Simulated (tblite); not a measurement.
Geometry relaxation, with input and output: C₄H₁₁BOSi (part 1 of 4)

- system: C₄H₁₁BOSi, SMILES BC[SiH2]OC1CC1
- method: GFN2-xTB geometry optimisation, gas phase (tblite 0.8.0)

It belongs to a series of runs on one base structure; here: H on O replaced by cPr.

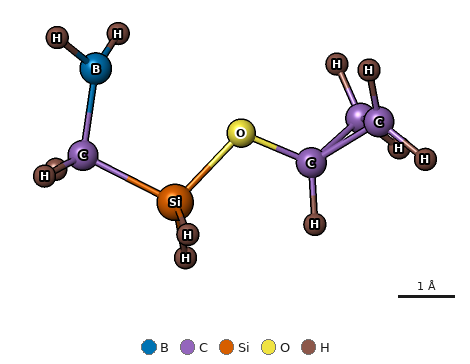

The starting structure (ball-and-stick view, seen on its broad side).

**The input**
```
{"job": {"kind": "relax", "xc": "GFN2-xTB", "basis": "xTB"}, "charge": 0, "multiplicity": 1}
B     -2.516600     0.966800     0.282100
C     -2.617000    -0.450000    -0.419600
Si    -0.906100    -1.186500    -0.486500
O      0.186800     0.121600    -0.175000
C      1.489000    -0.241700    -0.432900
C      2.344200     0.890400    -0.968800
C      2.620100     0.324800     0.404900
H     -3.277900     1.153400     1.198600
H     -2.129900     1.902200    -0.323200
H     -3.049800    -0.367100    -1.439000
H     -3.304900    -1.126300     0.160700
H     -0.681200    -2.186100     0.564600
H     -0.605200    -1.721800    -1.823200
H      1.639000    -1.272900    -0.819200
H      1.855000     1.909200    -1.012100
H      3.097200     0.677200    -1.744000
H      3.495700    -0.370000     0.518800
H      2.352900     0.983000     1.237400
```

The first line tells a small driver script what to run in tblite; the rest is the geometry in Å.

Run as:
```bash
OMP_NUM_THREADS=1 python <driver script> task.json out
```

**The program's output**
```
step      E/eV     max force
  0    -576.50865    2.703
  1    -576.79200    1.443
  2    -576.93905    1.213
  3    -576.98402    0.618
  4    -577.02115    0.444
  5    -577.03644    0.369
  6    -577.05361    0.298
  7    -577.06103    0.246
  8    -577.06939    0.293
  9    -577.07802    0.329
 10    -577.08764    0.284
 11    -577.09526    0.240
 12    -577.10205    0.213
 13    -577.10869    0.253
 14    -577.11510    0.179
 15    -577.12117    0.215
 16    -577.12742    0.192
 17    -577.13357    0.237
 18    -577.13870    0.188
 19    -577.14219    0.120
 20    -577.14484    0.155
 21    -577.14805    0.205
 22    -577.15199    0.186
 23    -577.15582    0.179
 24    -577.15927    0.155
 25    -577.16331    0.258
 26    -577.16896    0.306
 27    -577.17561    0.233
 28    -577.18109    0.156
 29    -577.18418    0.089
 30    -577.18581    0.108
 31    -577.18728    0.091
 32    -577.18909    0.104
 33    -577.19099    0.106
 34    -577.19284    0.100
 35    -577.19473    0.131
 36    -577.19687    0.171
 37    -577.19987    0.146
 38    -577.20441    0.128
 39    -577.20597    0.107
 40    -577.20724    0.096
 41    -577.20853    0.090
 42    -577.21015    0.083
 43    -577.21177    0.095
 44    -577.21309    0.096
 45    -577.21410    0.075
 46    -577.21507    0.067
 47    -577.21606    0.067
 48    -577.21694    0.075
 49    -577.21767    0.068
 50    -577.21842    0.067
 51    -577.21928    0.078
 52    -577.22015    0.060
 53    -577.22094    0.085
 54    -577.22168    0.082
 55    -577.22241    0.088
 56    -577.22315    0.061
 57    -577.22386    0.062
 58    -577.22446    0.067
 59    -577.22503    0.059
 60    -577.22569    0.066
 61    -577.22635    0.056
 62    -577.22694    0.051
 63    -577.22753    0.055
 64    -577.22830    0.076
 65    -577.22931    0.088
 66    -577.23037    0.097
 67    -577.23125    0.080
 68    -577.23188    0.058
 69    -577.23245    0.070
 70    -577.23307    0.074
 71    -577.23375    0.094
 72    -577.23446    0.077
 73    -577.23527    0.046
 74    -577.23572    0.045
 75    -577.23619    0.046
 76    -577.23657    0.045
 77    -577.23695    0.045
 78    -577.23732    0.043
 79    -577.23771    0.048
 80    -577.23810    0.055
 81    -577.23851    0.057
 82    -577.23886    0.051
 83    -577.23916    0.036
 84    -577.23937    0.032
 85    -577.23953    0.028
 86    -577.23968    0.035
 87    -577.23984    0.028
 88    -577.23999    0.028
 89    -577.24014    0.028
 90    -577.24027    0.022
 91    -577.24038    0.028
 92    -577.24046    0.030
 93    -577.24053    0.025
 94    -577.24059    0.019
 95    -577.24066    0.022
 96    -577.24076    0.031
 97    -577.24090    0.044
 98    -577.24109    0.050
 99    -577.24129    0.046
100    -577.24147    0.036
101    -577.24162    0.040
102    -577.24179    0.043
103    -577.24205    0.055
104    -577.24253    0.060
105    -577.24301    0.059
106    -577.24338    0.046
107    -577.24372    0.041
108    -577.24405    0.053
109    -577.24440    0.062
110    -577.24476    0.059
111    -577.24514    0.049
112    -577.24556    0.057
113    -577.24607    0.066
114    -577.24663    0.069
115    -577.24708    0.045
116    -577.24732    0.032
117    -577.24742    0.033
118    -577.24753    0.036
119    -577.24767    0.029
120    -577.24783    0.027
121    -577.24795    0.026
122    -577.24804    0.018
123    -577.24810    0.014
124    -577.24815    0.012
125    -577.24818    0.011
126    -577.24820    0.010
127    -577.24821    0.009
```

**Trajectory as extended XYZ (Å, eV, eV/Å), 45 of the 128 frames kept, from step=0 to step=127**
```
18
Properties=species:S:1:pos:R:3:forces:R:3 step=0 energy=-576.50865
B    -2.5166    0.9668    0.2821   -1.5960   0.1260  -0.3780
C    -2.6170   -0.4500   -0.4196   -1.2420   0.2720   0.4990
Si   -0.9061   -1.1865   -0.4865    1.2320   1.2020   0.3310
O     0.1868    0.1216   -0.1750   -1.3730  -2.3050  -0.3320
C     1.4890   -0.2417   -0.4329    1.1930   0.6580  -0.2700
C     2.3442    0.8904   -0.9688    0.2060   0.2440  -0.2340
C     2.6201    0.3248    0.4049   -0.0320  -0.4160  -0.0160
H    -3.2779    1.1534    1.1986    0.8850  -0.0450  -0.1950
H    -2.1299    1.9022   -0.3232    0.1880  -0.2890   0.2700
H    -3.0498   -0.3671   -1.4390    0.4340  -0.0500   0.6230
H    -3.3049   -1.1263    0.1607    0.7020   0.4960  -0.6740
H    -0.6812   -2.1861    0.5646    0.0230  -0.0430  -0.0630
H    -0.6052   -1.7218   -1.8232    0.0240  -0.0400   0.0760
H     1.6390   -1.2729   -0.8192   -0.0610   0.8680   0.1800
H     1.8550    1.9092   -1.0121    0.6840  -1.4310  -0.0260
H     3.0972    0.6772   -1.7440   -0.6300   0.2860   0.3350
H     3.4957   -0.3700    0.5188   -0.9360   1.0530   0.0920
H     2.3529    0.9830    1.2374    0.2980  -0.5840  -0.2170
18
Properties=species:S:1:pos:R:3:forces:R:3 step=3 energy=-576.98402
B    -2.5956    0.9746    0.2518   -0.4800   0.2510  -0.2970
C    -2.6441   -0.4279   -0.4010    0.2020   0.0800  -0.0150
Si   -0.8870   -1.1538   -0.4757   -0.4840  -0.3210  -0.0300
O     0.1694    0.0354   -0.1882    0.3340   0.1030   0.0560
C     1.5112   -0.2213   -0.4466   -0.1580  -0.1260  -0.0630
C     2.3569    0.8897   -0.9672    0.0940  -0.1060  -0.0060
C     2.6099    0.3230    0.4007   -0.0940   0.1280   0.0450
H    -3.2384    1.1552    1.2031    0.1480   0.1260   0.4010
H    -2.1203    1.8862   -0.3091    0.0720  -0.0710   0.0460
H    -3.0291   -0.3706   -1.4158    0.1520  -0.0400  -0.0820
H    -3.2826   -1.1168    0.1375   -0.0240  -0.1830   0.0030
H    -0.6816   -2.1868    0.5574   -0.0690  -0.0270  -0.1100
H    -0.6060   -1.7228   -1.8139   -0.0790  -0.0180   0.1560
H     1.6435   -1.2303   -0.8152    0.2770   0.0490  -0.1930
H     1.8827    1.8542   -1.0143    0.0110   0.0800  -0.0400
H     3.0742    0.6895   -1.7390    0.0730  -0.0020  -0.2380
H     3.4618   -0.3263    0.5267    0.0540   0.1060   0.1390
H     2.3661    0.9554    1.2324   -0.0310  -0.0290   0.2280
18
Properties=species:S:1:pos:R:3:forces:R:3 step=6 energy=-577.05361
B    -2.6688    1.0020    0.2239    0.1060  -0.0270   0.2020
C    -2.6465   -0.4167   -0.3971   -0.2260   0.0180  -0.0160
Si   -0.9124   -1.1662   -0.4715    0.2180   0.1820   0.0910
O     0.1777    0.0139   -0.1876   -0.1010  -0.1060  -0.0600
C     1.5136   -0.2262   -0.4548    0.1520  -0.0190   0.0110
C     2.3670    0.8848   -0.9721   -0.0500   0.0770  -0.0030
C     2.6012    0.3318    0.4060    0.0750  -0.0190  -0.0090
H    -3.2096    1.1720    1.2473    0.0400   0.1020   0.0550
H    -2.1108    1.8805   -0.3050   -0.1140   0.0750  -0.0660
H    -3.0053   -0.3769   -1.4223    0.0450  -0.0400  -0.1120
H    -3.2770   -1.1310    0.1285   -0.0330  -0.0070  -0.0470
H    -0.6919   -2.1957    0.5460   -0.0980  -0.1550   0.0430
H    -0.6173   -1.7285   -1.7971   -0.0930  -0.0970  -0.0360
H     1.6801   -1.2220   -0.8409    0.1410  -0.0640  -0.1190
H     1.8917    1.8499   -1.0208    0.0040   0.0780  -0.0590
H     3.0765    0.6913   -1.7623   -0.0120  -0.0190   0.0520
H     3.4609   -0.3036    0.5466    0.0650   0.0110   0.0900
H     2.3621    0.9469    1.2570   -0.1190   0.0110  -0.0180
18
Properties=species:S:1:pos:R:3:forces:R:3 step=9 energy=-577.07802
B    -2.6787    1.0089    0.2373    0.1600  -0.0810  -0.0060
C    -2.6662   -0.4099   -0.3994    0.1500   0.0440  -0.0010
Si   -0.9101   -1.1599   -0.4606   -0.2210  -0.1470  -0.0100
O     0.1841    0.0027   -0.1931    0.3280  -0.0190  -0.0150
C     1.5289   -0.2343   -0.4583    0.0090   0.0090  -0.0790
C     2.3666    0.8918   -0.9737    0.0720  -0.0150   0.0940
C     2.6067    0.3356    0.4088   -0.0170   0.0270  -0.0380
H    -3.1939    1.1931    1.2749    0.0750   0.0210  -0.0250
H    -2.1255    1.8877   -0.3118   -0.1910  -0.0290   0.0270
H    -2.9908   -0.3844   -1.4402    0.0000   0.0110   0.0690
H    -3.2832   -1.1397    0.1197   -0.0840   0.0360  -0.0740
H    -0.7108   -2.2182    0.5453   -0.0940   0.0060  -0.0360
H    -0.6362   -1.7431   -1.7919   -0.0990  -0.0210   0.0880
H     1.7142   -1.2262   -0.8671   -0.0020   0.1460   0.0320
H     1.8943    1.8615   -1.0312    0.0250  -0.0640  -0.0130
H     3.0769    0.6896   -1.7646   -0.0380   0.0390   0.1170
H     3.4717   -0.2937    0.5667   -0.0070   0.1000   0.0200
H     2.3433    0.9449    1.2628   -0.0660  -0.0630  -0.1510
18
Properties=species:S:1:pos:R:3:forces:R:3 step=12 energy=-577.10205
B    -2.6701    1.0060    0.2546   -0.0210  -0.0060  -0.0590
C    -2.6735   -0.4011   -0.4004    0.1330  -0.0910   0.0360
Si   -0.9208   -1.1632   -0.4473    0.0570  -0.0880  -0.0210
O     0.2133   -0.0243   -0.2018   -0.1830  -0.0980   0.0480
C     1.5529   -0.2401   -0.4719   -0.0310   0.0050  -0.0110
C     2.3754    0.9015   -0.9664    0.0480   0.0110  -0.0520
C     2.6124    0.3399    0.4081   -0.0260  -0.0150   0.0240
H    -3.1631    1.2170    1.2998    0.1040  -0.1200  -0.0330
H    -2.1682    1.8945   -0.3176   -0.0570   0.0470  -0.0330
H    -2.9745   -0.3885   -1.4491   -0.0170   0.1340   0.1000
H    -3.2998   -1.1403    0.0978   -0.0300   0.0850  -0.0250
H    -0.7463   -2.2428    0.5410   -0.0680   0.0640   0.0100
H    -0.6722   -1.7633   -1.7747   -0.0690  -0.0130   0.0470
H     1.7534   -1.2159   -0.8944    0.0160  -0.0680  -0.0370
H     1.9003    1.8655   -1.0434   -0.0310   0.0090   0.0610
H     3.0772    0.6931   -1.7532    0.1930   0.0390  -0.0620
H     3.4843   -0.2680    0.5916    0.0670   0.0520  -0.0290
H     2.3106    0.9364    1.2510   -0.0850   0.0540   0.0370
18
Properties=species:S:1:pos:R:3:forces:R:3 step=14 energy=-577.11510
B    -2.6652    1.0025    0.2574   -0.0330   0.0410  -0.0190
C    -2.6634   -0.4024   -0.3976   -0.1080  -0.0050   0.0240
Si   -0.9263   -1.1759   -0.4422    0.1750   0.0360   0.0130
O     0.2211   -0.0482   -0.2027   -0.1580  -0.0410   0.0090
C     1.5631   -0.2427   -0.4820    0.0100  -0.0480   0.0270
C     2.3856    0.9067   -0.9649   -0.0590  -0.0090  -0.1050
C     2.6123    0.3419    0.4087   -0.0140   0.0040   0.0230
H    -3.1354    1.2190    1.3100    0.0690  -0.1600   0.0190
H    -2.1997    1.9014   -0.3230    0.0130   0.0860  -0.0950
H    -2.9669   -0.3782   -1.4434    0.0100   0.1520  -0.0040
H    -3.3125   -1.1325    0.0826    0.0270   0.0310   0.0650
H    -0.7729   -2.2506    0.5394   -0.0250  -0.0590   0.1450
H    -0.6992   -1.7762   -1.7603   -0.0110  -0.0950  -0.1400
H     1.7754   -1.2124   -0.9113    0.0030  -0.0990  -0.0410
H     1.9017    1.8662   -1.0447   -0.0050   0.0210   0.0510
H     3.0931    0.6998   -1.7497    0.1430   0.0630  -0.0040
H     3.4959   -0.2468    0.6027    0.0120   0.0360  -0.0260
H     2.2847    0.9348    1.2447   -0.0480   0.0460   0.0570
18
Properties=species:S:1:pos:R:3:forces:R:3 step=17 energy=-577.13357
B    -2.6597    1.0049    0.2568    0.0340   0.0760   0.0030
C    -2.6575   -0.4010   -0.3927   -0.0270   0.1290  -0.0590
Si   -0.9240   -1.1977   -0.4358   -0.1470  -0.0690  -0.0330
O     0.2270   -0.0814   -0.2042    0.2130   0.0480  -0.0910
C     1.5771   -0.2539   -0.4940    0.0270  -0.0370  -0.0160
C     2.3922    0.9096   -0.9724   -0.0470  -0.0380   0.0670
C     2.6080    0.3482    0.4099   -0.0320   0.0460  -0.0540
H    -3.0861    1.1981    1.3292    0.0400  -0.0900   0.0760
H    -2.2447    1.9211   -0.3432   -0.0080  -0.0080  -0.0350
H    -2.9551   -0.3421   -1.4370    0.0090   0.0380  -0.0910
H    -3.3278   -1.1190    0.0724    0.0620  -0.0260   0.0950
H    -0.8141   -2.2691    0.5581    0.0300  -0.0230   0.1030
H    -0.7390   -1.8083   -1.7587    0.0400  -0.0760  -0.0720
H     1.8050   -1.2181   -0.9381   -0.0470   0.0070   0.0620
H     1.9033    1.8691   -1.0403    0.0090  -0.0380  -0.0340
H     3.1323    0.7198   -1.7412   -0.1020   0.0740   0.1430
H     3.5114   -0.2104    0.6146   -0.1060   0.0380  -0.0030
H     2.2430    0.9366    1.2401    0.0530  -0.0510  -0.0610
18
Properties=species:S:1:pos:R:3:forces:R:3 step=20 energy=-577.14484
B    -2.6540    1.0139    0.2577    0.0280  -0.0120   0.0290
C    -2.6585   -0.3890   -0.3963    0.0690   0.0070  -0.0510
Si   -0.9298   -1.2120   -0.4360   -0.0130  -0.0090  -0.0310
O     0.2383   -0.1001   -0.2162   -0.1070  -0.0730  -0.0860
C     1.5869   -0.2636   -0.5014   -0.0310  -0.0010  -0.0200
C     2.3896    0.9098   -0.9717   -0.0120   0.0460   0.0310
C     2.6025    0.3540    0.4071   -0.0190  -0.0340   0.0360
H    -3.0542    1.1742    1.3462    0.0660   0.0020   0.0410
H    -2.2677    1.9324   -0.3583   -0.0210   0.0070   0.0340
H    -2.9493   -0.3173   -1.4428   -0.0260  -0.0410  -0.0320
H    -3.3255   -1.1105    0.0769    0.0860   0.0750  -0.0300
H    -0.8313   -2.2780    0.5797    0.0260   0.1090  -0.0420
H    -0.7542   -1.8339   -1.7654    0.0220  -0.0180   0.0960
H     1.8151   -1.2249   -0.9450    0.0350  -0.0540   0.0300
H     1.9026    1.8671   -1.0411   -0.0920   0.0250  -0.0440
H     3.1451    0.7387   -1.7230   -0.0150   0.0030  -0.0050
H     3.5092   -0.1887    0.6194    0.0140  -0.0420   0.0150
H     2.2264    0.9341    1.2337   -0.0090   0.0110   0.0310
18
Properties=species:S:1:pos:R:3:forces:R:3 step=23 energy=-577.15582
B    -2.6390    1.0207    0.2656    0.0110  -0.0350  -0.0100
C    -2.6463   -0.3711   -0.4110   -0.0230  -0.0280   0.0010
Si   -0.9423   -1.2309   -0.4417    0.1560   0.0870  -0.0030
O     0.2402   -0.1329   -0.2481   -0.0830   0.0680  -0.0160
C     1.5940   -0.2749   -0.5145   -0.0120   0.0000   0.0370
C     2.3844    0.9177   -0.9637   -0.0440  -0.0250  -0.0930
C     2.5917    0.3548    0.4098   -0.0450  -0.0210   0.0500
H    -3.0017    1.1507    1.3744    0.1080   0.0270  -0.0460
H    -2.3024    1.9467   -0.3668   -0.0080   0.0630   0.0950
H    -2.9466   -0.2992   -1.4561   -0.0100  -0.0270   0.0280
H    -3.3085   -1.0875    0.0738   -0.0080   0.0230  -0.0610
H    -0.8479   -2.2691    0.5958    0.0110   0.0350   0.0070
H    -0.7695   -1.8696   -1.7540    0.0050  -0.1010  -0.0280
H     1.8362   -1.2390   -0.9477    0.0700   0.0150  -0.0080
H     1.8836    1.8681   -1.0517   -0.0890  -0.0330   0.0310
H     3.1537    0.7610   -1.7011    0.0390  -0.0180  -0.0850
H     3.5080   -0.1704    0.6295   -0.0210  -0.0400  -0.0080
H     2.2036    0.9312    1.2309   -0.0570   0.0080   0.1100
18
Properties=species:S:1:pos:R:3:forces:R:3 step=26 energy=-577.16896
B    -2.6184    1.0237    0.2697    0.0470   0.0440  -0.0500
C    -2.6295   -0.3553   -0.4295    0.0110  -0.0070   0.0100
Si   -0.9392   -1.2428   -0.4535   -0.1020  -0.0480  -0.0410
O     0.2353   -0.1484   -0.2881    0.2310   0.2010   0.0040
C     1.5959   -0.2866   -0.5229    0.0370   0.0270  -0.0070
C     2.3717    0.9197   -0.9655    0.0520  -0.0630   0.0750
C     2.5700    0.3552    0.4191   -0.0040   0.1160  -0.0720
H    -2.9251    1.1269    1.3969    0.0910   0.0120  -0.0270
H    -2.3382    1.9731   -0.3562    0.0080   0.0550   0.0830
H    -2.9475   -0.2850   -1.4678    0.0300   0.0090  -0.0250
H    -3.2897   -1.0599    0.0630   -0.1230  -0.1350   0.0090
H    -0.8588   -2.2467    0.6146    0.0220  -0.0160   0.0360
H    -0.7806   -1.9262   -1.7448   -0.0020  -0.0860  -0.0260
H     1.8665   -1.2514   -0.9461   -0.0340   0.1000   0.0250
H     1.8443    1.8599   -1.0580    0.0110  -0.1560   0.0380
H     3.1642    0.7830   -1.6900   -0.1160   0.0060   0.0370
H     3.4974   -0.1602    0.6368   -0.1510   0.0320  -0.0100
H     2.1731    0.9273    1.2458   -0.0100  -0.0920  -0.0590
```

The GFN2-xTB geometry optimisation behind this (18 atoms in its input) needed 1.4 s of wall time on one thread of Arm Neoverse N1, with a peak memory of 0.18 GiB. The host was shared, so the time is rough.
